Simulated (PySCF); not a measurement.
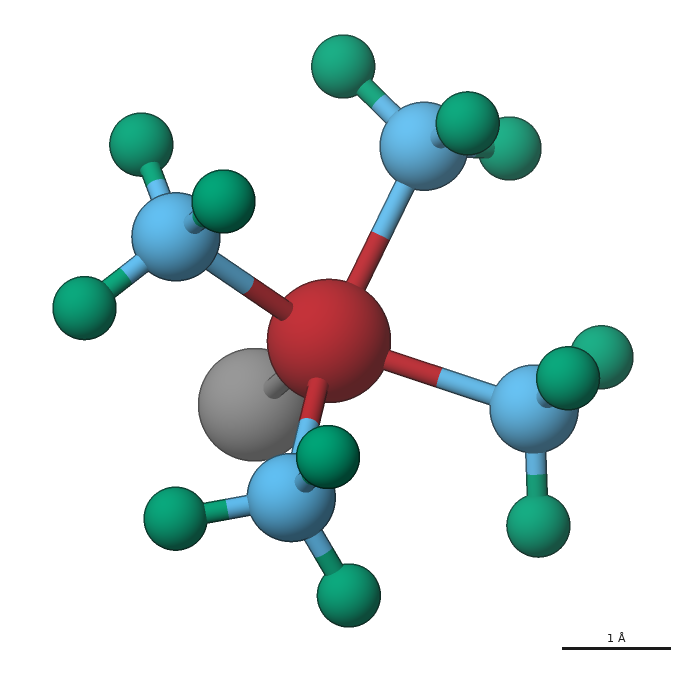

Rendered structure (ball-and-stick style). Every bond is drawn as one stick, whatever its order. Colours: chromium red, selenium grey, carbon blue, hydrogen teal.

The species is neutral and a spin singlet. The computed structure is the end point of a PBE0-D3(BJ)/def2-SVP optimisation. No frequency run is at hand to confirm it as a minimum.

Description:

It has 18 atoms: 4 carbon, 12 hydrogen, 1 chromium and 1 selenium (C₄H₁₂CrSe). Its SMILES string is `[CH3][Cr]([CH3])([CH3])([CH3])=[Se]`. Coordination, clear cases only: 4 C tetrahedral.

Timing: the PBE0-D3(BJ)/def2-SVP geometry optimisation behind this (18 atoms in its input) took 14 min of wall time on one thread of Intel Xeon at 2.5 GHz, with a peak memory of 0.79 GiB. The host was shared with other jobs.
